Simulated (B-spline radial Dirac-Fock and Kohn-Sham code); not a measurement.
Atomic Mt, O7 (5f7/2) edge at 56.5 eV (a computed orbital energy). Method: first Born approximation, a Dirac–Hartree–Slater potential with a Latter tail, continuum alone (no white lines) (computed with a B-spline radial code).

Before looking at the plot, say what to expect. Its caption: The generalised oscillator strength of one subshell against momentum transfer and energy above the edge (a Bethe surface; one row an energy, not to scale).

At 150 eV above the edge the optical limit (small q) is 25.5 keV⁻¹; the strength rises to 37.3 keV⁻¹ at q ≈ 1.9 bohr⁻¹ and has dropped to half near q ≈ 3.4 bohr⁻¹. At 15 eV above the edge the optical limit is 8.96 keV⁻¹.

The result:

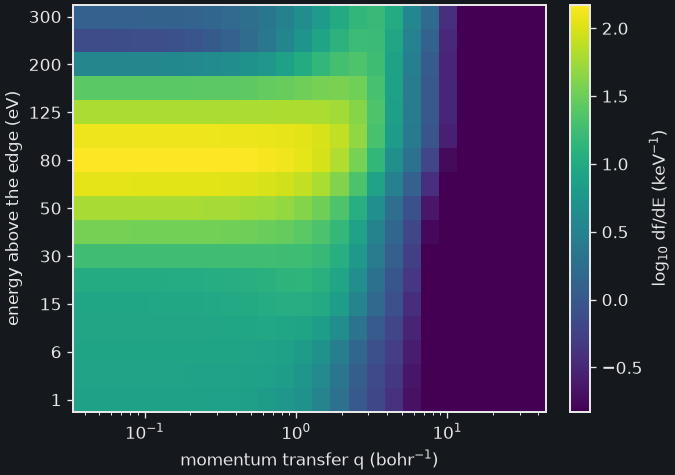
